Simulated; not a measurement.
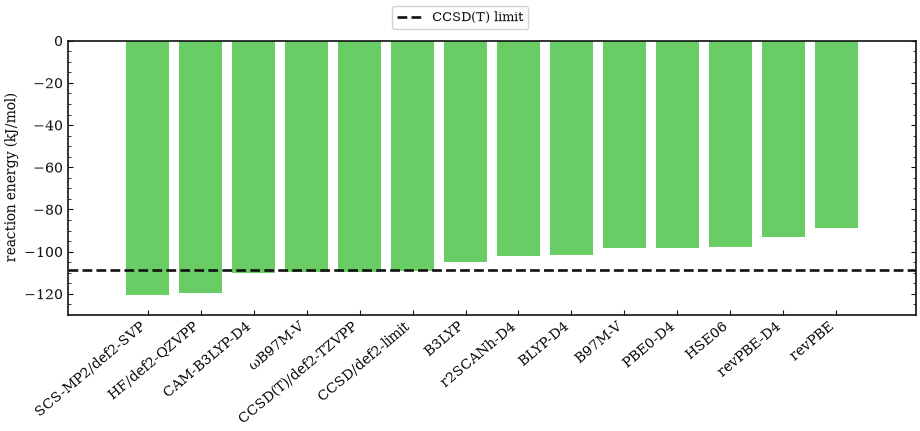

Electronic reaction energy of B₂SiNH₆Cl (B[SiH](Cl)BN) + C₂H₈BN (BNCC) → C₂H₉B₂N (BN(B)CC) + BSiNH₅Cl (NB[SiH2]Cl) (SMILES in brackets) at several levels (functionals in def2-TZVPP unless a basis is named), isolated molecules at PBE0-D4 triple-zeta geometries, minima by their frequencies, no zero-point or thermal terms. The line is frozen-core CCSD(T) at the basis limit (MP2 extrapolated from triple and quadruple zeta, plus CCSD(T) less MP2 in a smaller set). No dispersion term is added to B3LYP, HSE06 and revPBE. The distance of SCS-MP2/def2-SVP and CCSD(T)/def2-TZVPP to the limit includes basis error.

Q: What range do the values span, the line included?

A: From −120.3 kJ/mol (SCS-MP2/def2-SVP) to −88.6 kJ/mol (revPBE).

Q: Give the values.

A:
| level | kJ/mol | less CCSD(T) limit |
| --- | --- | --- |
| SCS-MP2/def2-SVP | −120.3 | −11.8 |
| HF/def2-QZVPP | −119.8 | −11.3 |
| CAM-B3LYP-D4 | −110.3 | −1.8 |
| ωB97M-V | −109.8 | −1.3 |
| CCSD(T)/def2-TZVPP | −109.7 | −1.2 |
| CCSD/def2-limit | −109.0 | −0.5 |
| B3LYP | −105.0 | 3.5 |
| r2SCANh-D4 | −102.0 | 6.5 |
| BLYP-D4 | −101.7 | 6.8 |
| B97M-V | −98.5 | 10.0 |
| PBE0-D4 | −98.2 | 10.3 |
| HSE06 | −97.8 | 10.7 |
| revPBE-D4 | −93.2 | 15.3 |
| revPBE | −88.6 | 19.9 |
| CCSD(T) limit | −108.5 | 0.0 |

Note: one conformer of each flexible molecule.
